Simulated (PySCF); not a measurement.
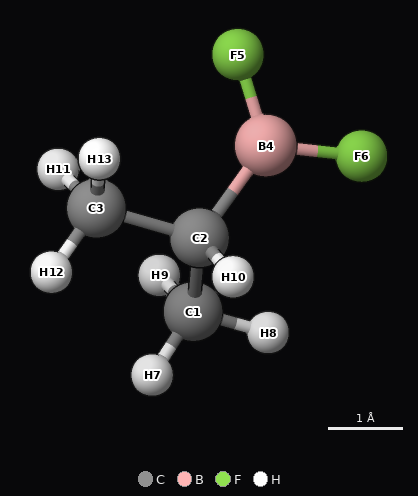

Figure 1. The input geometry (ball-and-stick view, seen at a tilt; atoms are numbered from 1 in the order of the input).

# C₃H₇BF₂: geometry relaxation

- system: C₃H₇BF₂ (isopropyldifluoroborane)
- method: PBE0-D3(BJ)/def2-SVP geometry optimisation, gas phase (PySCF 2.14.0)

The input:
```
{"job": {"xc": "PBE0", "basis": "def2-SVP", "d3": "d3bj", "grid": 1, "shake": 0.01, "kind": "geom"}, "charge": 0, "multiplicity": 1}
C     -0.822480    -1.101330     0.358490
C     -0.030180    -0.020050    -0.408170
C      1.411080    -0.029260     0.064450
B     -0.678530     1.413470    -0.295920
F     -0.134320     2.467860     0.214340
F     -1.944030     1.643200    -0.719550
H     -0.396780    -2.062790     0.205770
H     -1.856000    -1.086000    -0.002260
H     -0.847660    -0.851960     1.439100
H     -0.038460    -0.310770    -1.453680
H      1.476720     0.240600     1.133490
H      1.868540    -1.016590    -0.045580
H      1.997930     0.696750    -0.500790
```

The first line tells a small driver script what to run in PySCF; the rest is the geometry in Å.

Run on 1 CPU thread, shared host.

Launched with:
```bash
OMP_NUM_THREADS=1 python <driver script> task.json out
```

Log:
```
step   0  E = -342.57901552  max force = 0.041882
step   1  E = -342.58231054  max force = 0.020454
step   2  E = -342.58326065  max force = 0.011594
step   3  E = -342.58428147  max force = 0.005705
step   4  E = -342.58438181  max force = 0.002822
step   5  E = -342.58445964  max force = 0.000763
step   6  E = -342.58448932  max force = 0.000473
step   7  E = -342.58450784  max force = 0.000814
step   8  E = -342.58453322  max force = 0.001102
step   9  E = -342.58455594  max force = 0.000772
step  10  E = -342.58456976  max force = 0.000218
optimisation converged
```

Trajectory as extended XYZ (Å, eV, eV/Å), 8 of the 11 frames kept, from step=0 to step=10:
```
13
Properties=species:S:1:pos:R:3:forces:R:3 step=0 energy=-9322.04983
C    -0.8225   -1.1013    0.3585   -0.8299   2.1537   0.1090
C    -0.0302   -0.0200   -0.4082    0.2197  -0.1099   0.9965
C     1.4111   -0.0293    0.0644    0.0389   0.3353   0.2444
B    -0.6785    1.4135   -0.2959   -2.0019  -0.8415  -0.8069
F    -0.1343    2.4679    0.2143    1.0704   0.7983   0.6140
F    -1.9440    1.6432   -0.7196    0.7743  -0.4852   0.1143
H    -0.3968   -2.0628    0.2058    0.5342  -1.2448  -0.1063
H    -1.8560   -1.0860   -0.0023   -0.2541  -0.2856   0.0548
H    -0.8477   -0.8520    1.4391    0.0609  -0.2674  -0.2066
H    -0.0385   -0.3108   -1.4537   -0.1490  -0.0215  -0.7525
H     1.4767    0.2406    1.1335    0.0413   0.0214  -0.0956
H     1.8685   -1.0166   -0.0456    0.1193  -0.2087  -0.0929
H     1.9979    0.6967   -0.5008    0.3758   0.1561  -0.0722
13
Properties=species:S:1:pos:R:3:forces:R:3 step=1 energy=-9322.13950
C    -0.9006   -1.0508    0.3903    0.2027  -0.2476  -0.1051
C    -0.0164   -0.0397   -0.3473   -0.1958  -0.1543  -0.0883
C     1.4080   -0.0097    0.1937    0.0082   0.0242  -0.0356
B    -0.6832    1.3767   -0.4407    1.0518   0.1544  -0.3505
F    -0.0863    2.4376    0.0959   -0.4828  -0.1137   0.0368
F    -1.7171    1.6004   -1.2268   -0.3406   0.0907   0.2302
H    -0.4703   -2.0688    0.2899   -0.1668   0.2116   0.1123
H    -1.9212   -1.0755   -0.0155   -0.0675  -0.0179  -0.0244
H    -0.9682   -0.8165    1.4642    0.0096  -0.0145   0.0270
H     0.0199   -0.3630   -1.4108   -0.0150   0.0267   0.1121
H     1.4312    0.3150    1.2444    0.0047   0.0124   0.0520
H     1.8726   -1.0084    0.1412   -0.0202   0.0304   0.0166
H     2.0437    0.6847   -0.3765    0.0117  -0.0023   0.0168
13
Properties=species:S:1:pos:R:3:forces:R:3 step=3 energy=-9322.19313
C    -0.9010   -1.0282    0.3677   -0.0529   0.0377   0.0107
C     0.0097   -0.0469   -0.3794    0.0827   0.0170  -0.2301
C     1.4267   -0.0207    0.1851   -0.0243   0.0068   0.0229
B    -0.6495    1.3717   -0.4671   -0.0960   0.0008   0.2934
F    -0.1450    2.4304    0.1490   -0.0082  -0.0356  -0.1199
F    -1.7789    1.5686   -1.1294    0.1088   0.0123  -0.0060
H    -0.5003   -2.0525    0.3104    0.0025  -0.0039   0.0102
H    -1.9195   -1.0438   -0.0494    0.0017   0.0039  -0.0007
H    -0.9782   -0.7664    1.4356   -0.0141   0.0043   0.0029
H     0.0513   -0.3865   -1.4339    0.0187  -0.0408   0.0170
H     1.4307    0.3190    1.2332   -0.0061   0.0025  -0.0047
H     1.8844   -1.0224    0.1600   -0.0078  -0.0032   0.0046
H     2.0816    0.6600   -0.3797   -0.0050  -0.0018  -0.0005
13
Properties=species:S:1:pos:R:3:forces:R:3 step=4 energy=-9322.19586
C    -0.9122   -1.0222    0.3628   -0.0105  -0.0058   0.0145
C     0.0105   -0.0499   -0.3832    0.0075  -0.0202  -0.0290
C     1.4238   -0.0315    0.1878   -0.0003  -0.0030   0.0271
B    -0.6408    1.3717   -0.4461    0.0914   0.0814  -0.1451
F    -0.1115    2.4339    0.1387   -0.0150  -0.0581   0.0447
F    -1.7529    1.5863   -1.1290   -0.0497  -0.0146   0.0638
H    -0.5198   -2.0500    0.3098   -0.0082  -0.0072   0.0113
H    -1.9292   -1.0295   -0.0578   -0.0009   0.0036  -0.0113
H    -0.9920   -0.7581    1.4301   -0.0076   0.0056  -0.0017
H     0.0527   -0.3899   -1.4373   -0.0108   0.0268   0.0219
H     1.4226    0.3069    1.2362    0.0055   0.0003  -0.0004
H     1.8781   -1.0345    0.1631   -0.0009  -0.0047   0.0043
H     2.0827    0.6490   -0.3727   -0.0005  -0.0041   0.0000
13
Properties=species:S:1:pos:R:3:forces:R:3 step=6 energy=-9322.19878
C    -0.9303   -1.0015    0.3514   -0.0081   0.0030  -0.0002
C     0.0187   -0.0534   -0.3953    0.0072   0.0053   0.0077
C     1.4255   -0.0543    0.1938   -0.0049  -0.0050  -0.0021
B    -0.6139    1.3774   -0.4550   -0.0109  -0.0243   0.0158
F    -0.0715    2.4222    0.1459    0.0125   0.0234  -0.0099
F    -1.7456    1.6049   -1.1009    0.0048   0.0032  -0.0134
H    -0.5559   -2.0370    0.3199    0.0008   0.0006   0.0042
H    -1.9409   -0.9964   -0.0843    0.0007  -0.0007  -0.0021
H    -1.0212   -0.7207    1.4137   -0.0046   0.0062  -0.0017
H     0.0632   -0.3988   -1.4461    0.0047  -0.0008  -0.0052
H     1.4173    0.2918    1.2396   -0.0015  -0.0005   0.0021
H     1.8650   -1.0642    0.1821   -0.0045  -0.0041   0.0034
H     2.1018    0.6122   -0.3627    0.0039  -0.0063   0.0014
13
Properties=species:S:1:pos:R:3:forces:R:3 step=7 energy=-9322.19929
C    -0.9469   -0.9837    0.3461    0.0041  -0.0039  -0.0109
C     0.0239   -0.0556   -0.3992   -0.0083   0.0180   0.0419
C     1.4247   -0.0751    0.2041   -0.0014  -0.0036  -0.0122
B    -0.5916    1.3829   -0.4645   -0.0245  -0.0400   0.0254
F    -0.0365    2.4231    0.1322    0.0162   0.0293  -0.0161
F    -1.7262    1.6196   -1.1023    0.0154   0.0025  -0.0249
H    -0.5853   -2.0243    0.3315    0.0000   0.0062   0.0025
H    -1.9514   -0.9705   -0.1031    0.0000  -0.0008   0.0004
H    -1.0479   -0.6896    1.4038   -0.0029   0.0054  -0.0009
H     0.0723   -0.4069   -1.4474    0.0047  -0.0055  -0.0142
H     1.4118    0.2772    1.2477   -0.0027  -0.0002   0.0030
H     1.8478   -1.0920    0.2025   -0.0036  -0.0021   0.0045
H     2.1174    0.5770   -0.3493    0.0029  -0.0053   0.0017
13
Properties=species:S:1:pos:R:3:forces:R:3 step=9 energy=-9322.20060
C    -0.9972   -0.9311    0.3368    0.0191  -0.0093  -0.0140
C     0.0365   -0.0628   -0.3966   -0.0232   0.0051   0.0397
C     1.4160   -0.1335    0.2493    0.0056   0.0019  -0.0115
B    -0.5212    1.3957   -0.5102   -0.0140  -0.0038   0.0120
F     0.0693    2.4350    0.0539    0.0057   0.0024  -0.0083
F    -1.6442    1.6530   -1.1611    0.0203  -0.0070  -0.0177
H    -0.6711   -1.9829    0.3743   -0.0035   0.0067  -0.0019
H    -1.9801   -0.8999   -0.1565   -0.0030   0.0022   0.0022
H    -1.1326   -0.5955    1.3782   -0.0016  -0.0006   0.0011
H     0.1016   -0.4382   -1.4357    0.0007  -0.0058  -0.0099
H     1.3913    0.2440    1.2839   -0.0038   0.0034   0.0018
H     1.7869   -1.1703    0.2839    0.0003   0.0031   0.0053
H     2.1570    0.4687   -0.2982   -0.0026   0.0016   0.0013
13
Properties=species:S:1:pos:R:3:forces:R:3 step=10 energy=-9322.20097
C    -1.0105   -0.9194    0.3355    0.0106  -0.0011  -0.0038
C     0.0388   -0.0658   -0.3915   -0.0106  -0.0073   0.0080
C     1.4116   -0.1450    0.2668    0.0037   0.0032  -0.0015
B    -0.5013    1.3970   -0.5282    0.0008   0.0112   0.0027
F     0.0958    2.4386    0.0254   -0.0025  -0.0103  -0.0036
F    -1.6127    1.6568   -1.1973    0.0057  -0.0040  -0.0048
H    -0.6934   -1.9731    0.3859   -0.0028   0.0015  -0.0034
H    -1.9869   -0.8845   -0.1704   -0.0020   0.0027   0.0004
H    -1.1569   -0.5740    1.3722   -0.0004  -0.0021   0.0006
H     0.1111   -0.4496   -1.4277    0.0004  -0.0023  -0.0006
H     1.3823    0.2428    1.2974   -0.0023   0.0035   0.0009
H     1.7708   -1.1853    0.3147    0.0011   0.0026   0.0038
H     2.1634    0.4437   -0.2805   -0.0015   0.0026   0.0014
```

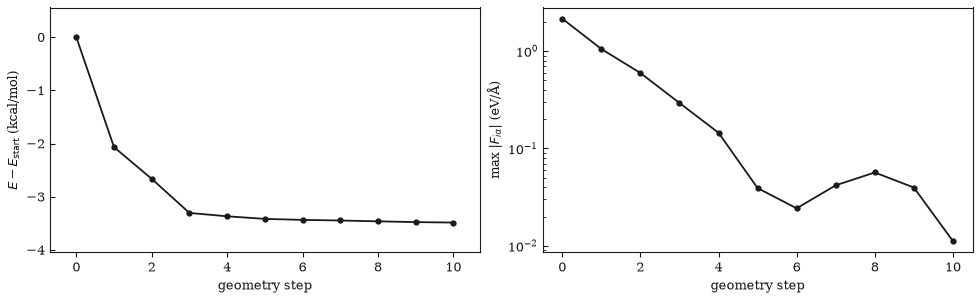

Figure 2. Progress of the relaxation, step by step (steps are counted from 0).

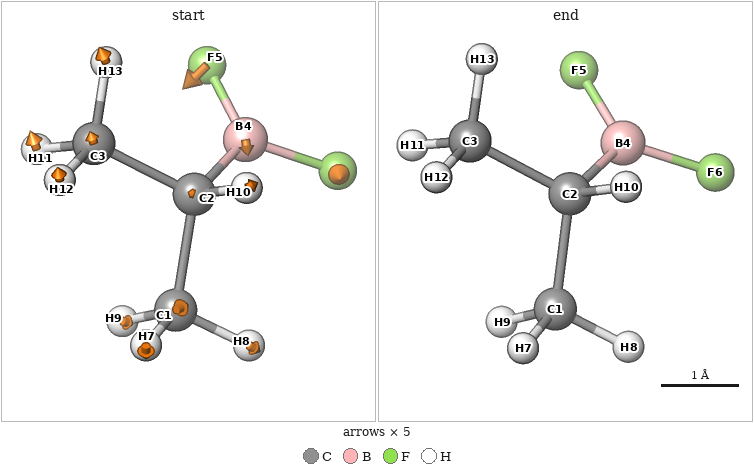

Figure 3. Before (left) and after (right) the relaxation, at one scale (ball-and-stick view, seen at a tilt). The orange arrows give the displacements, magnified 5 times. F5 moves most after the best rigid fit: 0.095 Å. Largest moves by element: F 0.095 Å, C 0.057 Å, H 0.056 Å, B 0.045 Å. Among the contacts that change: C1–H7 1.063 → 1.102 Å, B4–F6 1.354 → 1.323 Å, B4–F5 1.292 → 1.322 Å, C2–H10 1.085 → 1.107 Å. Among the angles that change: C1–C2–B4 113.0° → 109.0°, C2–B4–F5 126.6° → 122.9°, C2–C1–H8 108.1° → 111.8°. After 10 geometry steps the energy has fallen by 3.49 kcal/mol. The largest force component goes from 2.2 to 0.011 eV/Å. (Atoms are counted from 1 in the order of the input.)

Key numbers:

- outcome: converged
- total energy: −342.584570 hartree
- dipole moment: 1.55 D
- point group: C1
- wall time: 54 s
- peak memory: 0.5 GiB

Hardware used: one thread of Arm Neoverse V1. The machine was shared with other jobs.
